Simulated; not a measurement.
# HfC: crystal structure

HfC (space group P6₃/mmc, No. 194); a = 3.818 Å and c = 4.595 Å. This is the relaxed structure, by PBEsol.

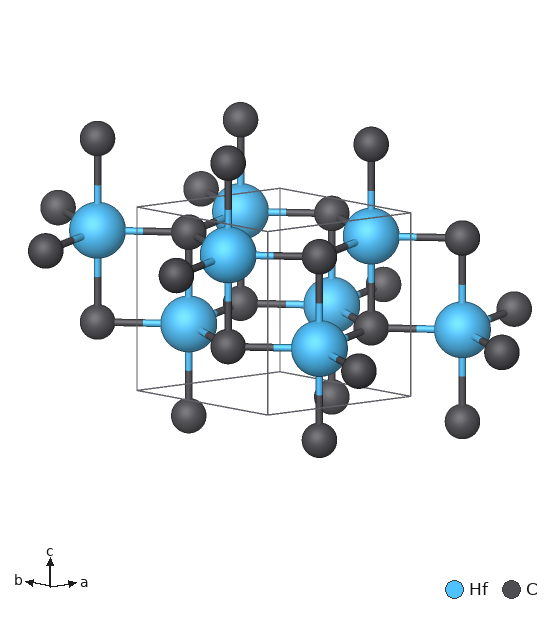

Thin lines mark the conventional cell. Atoms beyond the cell are drawn where they complete the neighbours of those inside.

Around each Hf lie five C, at the corners of a trigonal bipyramid, 2.20–2.30 Å away. The HfC₅ trigonal bipyramids share edges and corners with one another. Each C is bound to five Hf. Taken together, the bonds run through the whole crystal in three dimensions.

The conventional cell holds 2 formula units in 58.0 Å³, which makes a density of 10.91 g/cm³. This arrangement was built for the calculation; it isn't taken from a measured crystal.

Cost of the run (cell relaxation, PBEsol, HfC, 4 atoms, k-mesh 12×12×10, cutoff 420 eV): 79 s of wall time on 2 threads of Arm Neoverse V2, shared host.
